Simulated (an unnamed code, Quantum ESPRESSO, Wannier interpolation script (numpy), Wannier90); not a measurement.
# free-standing triangular Fe monolayer, spacing 2.394 A in the unnamed code and in Quantum ESPRESSO with Wannier90, part 2 of 2

Aim: run one cell of free-standing triangular Fe monolayer, spacing 2.394 A through two programs and see how far the Hall conductivities agree, and at what cost.

unnamed code, and Quantum ESPRESSO with Wannier90; PBE, plane waves, spinors with spin–orbit coupling; Wannier interpolation.

So far. Step 4 (Berry-phase sums): On the meshes from coarse to fine the spin Hall component z:xy at 300 K reads -0.028, 0.004 and 0.003 (hbar/e) e²/h. The value is small, and the last step changes it by about 0.001. Step 5 (The state with spin–orbit coupling, Quantum ESPRESSO): The run ends ferromagnetic, in the typed pattern.

**8. Wannier90**

Level of this step: PBE plane-wave DFT on spinors with spin-orbit coupling, PseudoDojo norm-conserving fully relativistic potentials; Wannier functions (Wannier90).

Wannier90 first disentangles the subspace, then fixes the gauge.

w.win

```
num_wann = 18
num_bands = 81
exclude_bands = 1-8
dis_win_max = 34.34
dis_froz_max = 2.1
dis_num_iter = 200
dis_conv_tol = 1e-7
dis_mix_ratio = 0.8
num_iter = 200
conv_tol = 1e-6
conv_window = 4
num_print_cycles = 50
guiding_centres = true
spinors = true
spn_formatted = true
write_u_matrices = true
begin projections
f=0.000000,0.000000,0.500000:s;p;d
end projections
begin unit_cell_cart
ang
 2.39400000 0.00000000 0.00000000
 -1.19700000 2.07326500 0.00000000
 0.00000000 0.00000000 14.00000000
end unit_cell_cart
begin atoms_frac
Fe 0.00000000 0.00000000 0.50000000
end atoms_frac
mp_grid = 7 7 1
begin kpoints
 0.0000000000 0.0000000000 0.0000000000
 0.0000000000 0.1428571429 0.0000000000
 0.0000000000 0.2857142857 0.0000000000
 ... (the rest of the uniform mesh)
end kpoints
```

Started as:

```sh
OMP_NUM_THREADS=1 mpirun -n 2 wannier90.x w > wannier90.out
```

Log:

```text
[excerpt: banners, tables of k-points and intermediate centres left out]
                                    SYSTEM
                                    ------
                              Lattice Vectors (Ang)
                    a_1     2.394000   0.000000   0.000000
                    a_2    -1.197000   2.073265   0.000000
                    a_3     0.000000   0.000000  14.000000
                   Unit Cell Volume:      69.48755  (Ang^3)
                        Reciprocal-Space Vectors (Ang^-1)
                    b_1     2.624555   1.515288  -0.000000
[...]
 All done: wannier90 exiting
```

Hardware: 2 MPI ranks of Arm Neoverse V1, shared host.

Numbers from this step:

```yaml
gauge_invariant_spread: 13.38 Å²
diagonal_spread: 0.07276 Å²
off_diagonal_spread: 4.444 Å²
total_spread: 17.90 Å²
```

Interpolated by postw90 (geninterp) along a path through the zone, the model misses the run's bands near the Fermi energy by 29 meV r.m.s. (234 meV at most).

**9. Sums over the zone**

The same sums are made on Wannier90's model.

A script takes Wannier90's subspace and gauge as they are, with no iterations of its own, and reads the exact spin matrices. Pairs of states closer than 0.02 eV are damped in the spin and orbital sums (the key broadening serves the optics alone). Meshes are rounded to multiples of the Wannier mesh, and the results are averaged over the point group, which imposes its zeros and equalities. The key l_leaves_out drops the listed p shells from the orbital operator. The cell holds 14.0 Å along the normal, vacuum included. Logs give S/cm of that cell; tables and results give the sheet's conductance, and components with a current or field along the normal have no meaning. The axis is that of the majority spin, which the programs print as a positive magnetization.

berry.in

```
seed = w
model = wannier90
reduce_mesh = true
fermi_energy = -0.90059
temperature = 300
threads = 2
electrons = 8
moments = 0.000 0.000 2.567
meshes = 77 77 1  168 168 1  252 252 1
outer_window = -7.27 34.34
frozen_window = -7.27 2.1
l_leaves_out = 2  # p shells of the metals
broadening = 0.1
plane = -0.5 -0.5 -0.0  1 0 0  0 1 0
plane_points = 61
node_window = 0.2
node_mesh = 14
```

Started as:

```sh
python berry.py berry.in
```

Log:

```text
Wannier interpolation of Berry-phase quantities

 bands 81, functions 18, k-points 49 (7 7 1), neighbours 8
 states in the outer window: 54 to 80; frozen: 10 to 14
 subspace: Omega_I = 13.3828 A^2 [...]; least singular value of the projections 1.78e-01; [...]; share on the trial orbitals 0.9751
 total spread 17.8992 A^2
   n      centre (A)                     spread (A^2)
   1   -0.3525   -0.3124    6.5602     1.2672
   2   -0.0236    0.0033    6.1363     1.2060
   3   -0.3336   -0.1807    7.6551     1.2011
   4    0.0271    0.0001    7.8503     1.2055
   5    0.4030   -0.1325    6.4878     1.2152
   6   -0.6375   -0.0235    7.0596     1.4702
[...]
sums are averaged over 24 operations of the point group (12 with time reversal)
 Fermi level of the model for 8 electrons at 300 K: -0.8715 eV (+29 meV from the typed one)
 model ready after 2 s

 anomalous Hall conductivity at the Fermi level (S/cm)
   mesh            T = 0: yz          zx          xy    |  T: yz          zx          xy       seconds   points summed
   77   77    1          0.0         0.0      -224.7  |         0.0         0.0      -236.9       1.9      5929
  168  168    1          0.0         0.0      -195.9  |         0.0         0.0      -213.1       1.0      2989
  252  252    1          0.0         0.0      -186.4  |         0.0         0.0      -212.6       2.0      6223
 mesh 77 77 1: spin Hall z:xy x:yz y:zx     -16.6      -4.7      -0.1; orbital     618.3    -388.5     -47.1; Nernst   0.000   0.000  -0.109
 mesh 168 168 1: spin Hall z:xy x:yz y:zx     -27.6      -4.7       0.0; orbital     617.8    -389.3     -46.3; Nernst   0.000   0.000  -0.080
 mesh 252 252 1: spin Hall z:xy x:yz y:zx     -27.7      -4.7       0.0; orbital     617.8    -389.3     -46.3; Nernst   0.000   0.000  -0.065
 largest part removed by the averaging on the shifted mesh 77 77 1 (noise of model and mesh): ahc 0, shc 3, ohc 55

 at the Fermi level, T = 300 K: states below 8.000, density of states 1.332 /eV a cell
 anomalous Nernst conductivity yz zx xy (A/(m K)):     0.000     0.000    -0.065
 plasma energies xx yy zz (eV):    4.387    4.387    0.000
 spin moment of the model (muB):    0.000    0.000    2.665
 orbital moment about the atoms (muB):   0.0000   0.0000   0.0807
 spin Hall conductivity ((hbar/e) S/cm); rows current, columns field
   x         0.0        0.0        0.0
             0.0        0.0       -4.7
             0.0        0.0        0.0
   y         0.0        0.0        4.7
             0.0        0.0        0.0
             0.0        0.0        0.0
   z         0.0      -27.7        0.0
            27.7        0.0        0.0
             0.0        0.0        0.0
 orbital (atom-centred) Hall conductivity ((hbar/e) S/cm); rows current, columns field
   x         0.0        0.0        0.0
             0.0        0.0     -389.3
             0.0       46.3        0.0
   y         0.0        0.0      389.3
             0.0        0.0        0.0
           -46.3        0.0        0.0
   z         0.0      617.8        0.0
          -617.8        0.0        0.0
             0.0        0.0        0.0
[...]
curvature map on 61 x 61 points: largest |Omega| x y z (A^2)        0.1        0.0      230.1

 touching points of neighbouring bands within 0.2 eV: 0 found (0 s; the search isn't exhaustive)
    k (fractional)              lower band  E-EF (eV)  Chern number

 done after 8 s
```

The job ended after 8.4 s (2 threads; peak memory 0.24 GiB).

Counting electrons on the dense mesh moves the Fermi energy by +29 meV from the typed one; the mesh and smearing of the self-consistent run and the miss of the model all enter. All sums of the script use the moved value.

The model follows the run's bands within 1.5 eV of the Fermi energy to 29 meV r.m.s. and 234 meV at worst, inside the 50 and 400 meV that were set as limits.

On the meshes from coarse to fine the Hall conductance at 300 K reads -0.856, -0.770 and -0.768 e²/h. The last step changes it by under 1 %.

On the meshes from coarse to fine the spin Hall component z:xy at 300 K reads -0.060, -0.100 and -0.100 (hbar/e) e²/h. The value is small.

**10. Side by side**

Potentials: norm-conserving in the unnamed code, norm-conserving in Quantum ESPRESSO (the same PseudoDojo files). Cutoffs 980 and 1047.6 eV, self-consistent meshes 10×10×1 and 10×10×1, smearing 0.05 and 0.136 eV.

```
                                              quantity  unnamed  Quantum ESPRESSO
                          Hall conductivity, xy (e²/h)   -0.737            -0.768
                spin Hall conductivity ((hbar/e) e²/h)    0.003              -0.1
miss along the path near the Fermi energy, r.m.s. (eV)  0.04384            0.0288
```

The runs together. Anomalous Hall conductivity against shift of the Fermi energy, zero at the neutral filling:

```
shift of the Fermi energy (eV)  unnamed (e²/h)  Quantum ESPRESSO (e²/h)
                          -1.4         -0.952                   -0.436
                          -1.2          -1.34                    -1.04
                          -1.0         -0.881                   -0.625
                          -0.8          0.098                   -0.166
                          -0.6        -0.0340                   -0.511
                          -0.4         -0.849                   -0.861
                          -0.2          -1.74                    -1.84
                           0.0         -0.737                   -0.768
                           0.2         -0.029                    -1.23
                           0.4          0.031                   -0.647
                           0.6         -0.314                   -0.249
                           0.8         -0.146                   -0.162
                           1.0         -0.102                   -0.135
                           1.2         -0.300                   -0.330
                           1.4          -1.04                   -0.425
```

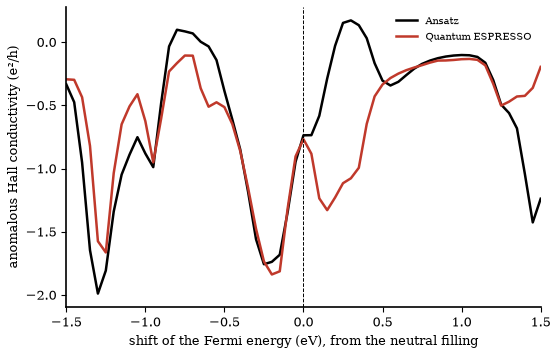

Anomalous Hall conductivity against shift of the Fermi energy.

**11. By hand**

The log gives -212.6 S/cm for a cell 14.00 Å high. A sheet's conductance is that value times the height: -212.6 S/cm × 14.00×10⁻⁸ cm = -2.977×10⁻⁵ S. One quantum is e²/h = 3.874×10⁻⁵ S, so the sheet carries -0.768 e²/h, whatever the vacuum.

**12. Summary of results**

| Quantity | Value |
| --- | --- |
| Hall conductivity, xy, the unnamed code | -0.737 e²/h |
| Hall conductivity, xy, Quantum ESPRESSO | -0.768 e²/h |
| spin Hall conductivity, the unnamed code | 0.003 (hbar/e) e²/h |
| spin Hall conductivity, Quantum ESPRESSO | -0.1 (hbar/e) e²/h |

The Hall conductivities, -0.737 and -0.768, differ by 4.0 % of the larger. The spin Hall conductivities, 0.003 and -0.1, differ by 103 % of the larger, more than the last mesh step of either sum. The cause can lie in the models or in the self-consistent states themselves; these runs don't tell which. In doubt for the unnamed code: the Hall value (a trial orbital is missing at some k-point) and the spin Hall value (its sign changes between the meshes; on a common mesh the model from a second program gives -0.1 against 0.00289 for one component; a trial orbital is missing at some k-point). A shift of the Fermi energy by ±0.1 eV moves the largest component of the unnamed-code model between -1.34 and -0.583 e²/h, so doping, disorder or another functional can change it much. In doubt for Quantum ESPRESSO: the spin Hall value (on a common mesh the model from a second program gives 0.00289 against -0.1 for one component). Over the scan the two curves (xy) lie furthest apart at a shift of 0.25 eV (0.152 against -1.12), which is 64 % of the larger curve's peak. Both models are summed by one script on like meshes, so this tests the states and the Wannier functions, not the sum. The spin operators differ too: projected for the unnamed code, exact for Quantum ESPRESSO. The self-consistent runs give net moments of 2.61 and 2.61 μB a cell. In the results only the spin Hall component with the spin along the moments is given; where spin–orbit splittings are small, it also hangs on the damping of close pairs (0.02 eV here). Only the intrinsic part is computed; wherever there are carriers, scattering adds side-jump and skew parts of either sign. The typed magnetic state was kept; it was not shown to be the lowest, and a real sample may order otherwise. The atoms were not relaxed.

[Logs and program files are shortened in this print: banners, set-up blocks, solver, clock and traceback lines can be left out without a mark of their own.]

[Logs are printed without paths, hosts, clocks, repeated set-up lines and the standing remarks that a program may print on its own settings, such as how far it seeks lower states.]

[Hosts, paths, dates, database ids (printed as entryN), source tags and the programs' standing remarks are cut or masked in the printed files.]

[Where a cell is said to come from a database of computed structures, the database is the Materials Project.]

[Lattice constants of own cells that a recipe calls measured were typed without a cited source.]

[This study's Quantum ESPRESSO runs used version 7.5.]
